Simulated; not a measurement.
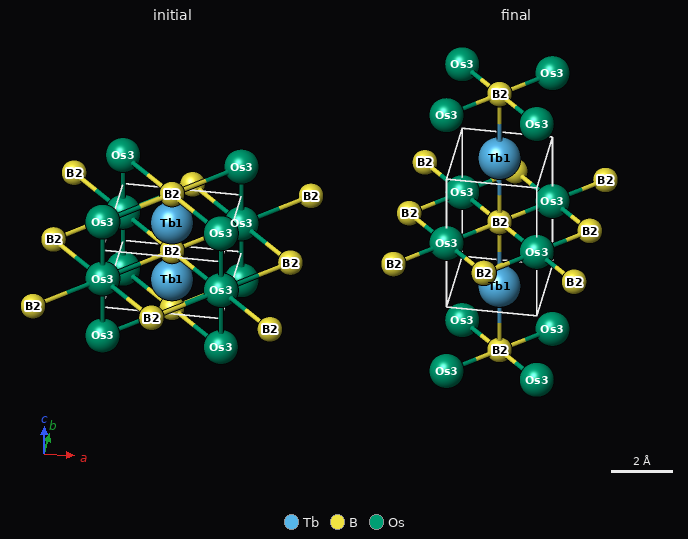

The structure of crystalline TbBOs (a generated structure, set up in P4/mmm) (coarse preliminary run) before (left) and after (right) a relaxation, at one scale.

A ball-and-stick model of the cell of the calculation, seen from a free direction.

Level of theory: DFT PBE, scalar-relativistic, plane waves, PAW; 4f electrons in the core of a trivalent norm-conserving potential.

The input:
```yaml
crystal:
  lattice:
    - [3.98175058, 0.0, 0.0]
    - [0.0, 3.98175058, 0.0]
    - [0.0, 0.0, 2.27862885]
  atoms:
    - { symbol: Tb, position: [0.5, 0.5, 0.0] }
    - { symbol: B, position: [0.5, 0.5, 0.5] }
    - { symbol: Os, position: [0.0, 0.0, 0.5] }
basis:
  ecutwfc: 690
kpoints:
  mp_grid: { grid: [4, 4, 8] }
hamiltonian:
  xc: pbe
  pseudopotentials:
    kind: paw
    paw: { Tb: "pseudopotentials/pbe/nc/lanthanide_3plus/Tb.nc.paw" }
scf:
  occupations: { method: gaussian, width: 0.1 }
  lower_state_search: "off"
output:
  forces: true
  stress: true
  eigenvalues: true
relax:
  adjacent_minimum: "off"
  f_tol: 0.04
  max_steps: 70
  cell: { stress_tol: 0.4 }
```

Run as
```bash
dft run input.yaml --threads 1 --pin off --max-ram 2560MiB --backend cpu --events-out ev --progress --plain --runs-dir out
```

What changed between the two?

The energy falls by 64.810 eV per cell of the calculation in 29 accepted moves (32 points after the start). All forces vanish by symmetry, so only the cell relaxes. The pressure goes from 431.72 to 0.02 GPa. The SCF was repeated 3 times at an unchanged geometry on a basis and grid sized afresh for the cell, which shifted the energy by 1.880 eV per cell of the calculation at most. No atom moves by more than 0.005 Å relative to the cell. The volume changes by +30.8 %, with a = b 3.982 → 3.036 Å (−23.7 %), c 2.279 → 5.127 Å (+125.0 %). Near-neighbour distances that change, for instance: Tb1–Tb1 2.279 → 5.127 Å, Os3–Os3 2.279 → 5.127 Å, B2–B2 2.279 → 5.127 Å, Tb1–B2 1.139 → 2.564 Å. The space group stays P4/mmm (No. 123).

Limits of the set-up: the k-point mesh may be coarse for a cell with partly filled bands.

Time and hardware: the PBE cell relaxation behind this (3 atoms in its input) needed 1.8 min (wall time) on one thread of Arm Neoverse V1, with a peak memory of 0.35 GiB. The host was shared with other jobs. The program was a development build.
